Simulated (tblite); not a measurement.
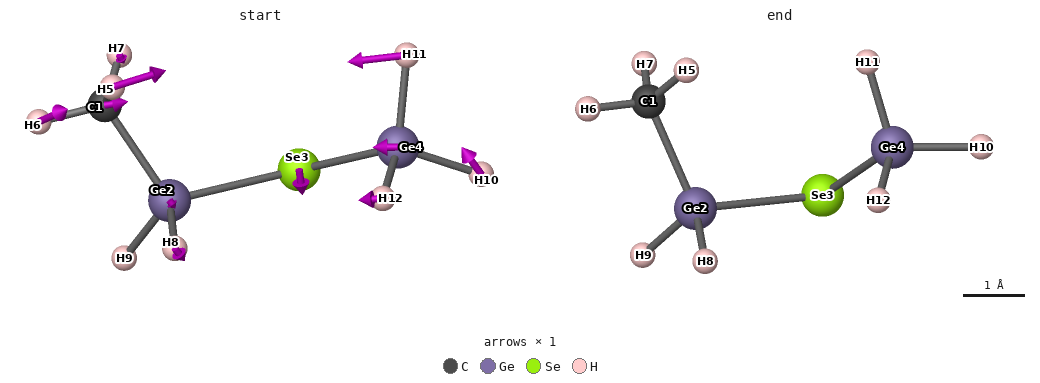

The structure of CH8Ge2Se before (left) and after (right) a relaxation, at one scale. The purple arrows give the displacements, at their true length.

A ball-and-stick model, seen at a tilt.

All numbers below come from GFN2-xTB geometry optimisation, gas phase in tblite. 

Question: What changed between the two?

Answer: The energy falls by 0.326 eV in 114 geometry steps. H11 moves most after the best rigid fit: 0.98 Å. Largest moves by element: H 0.98 Å, Se 0.49 Å, Ge 0.42 Å, C 0.40 Å. Among the contacts that change: Ge4–H12 1.571 → 1.505 Å, Ge2–H8 1.574 → 1.516 Å, Ge4–H10 1.554 → 1.498 Å, C1–Ge2 1.923 → 1.973 Å. Among the angles between lasting bonds that change: Ge2–Se3–Ge4 114.1° → 96.1°, C1–Ge2–H8 106.7° → 111.1°, H5–C1–H7 112.8° → 108.4°. Among other motions, groups turn about C1–Ge2 by about 30°, Se3–Ge4 by about 20°, Ge2–Se3 by about 20°.

Timing: the GFN2-xTB geometry optimisation behind this (12 atoms in its input) took 0.65 s of wall time on one thread of Arm Neoverse V1, with a peak memory of 0.18 GiB. The host was shared with other jobs, which can slow a run.
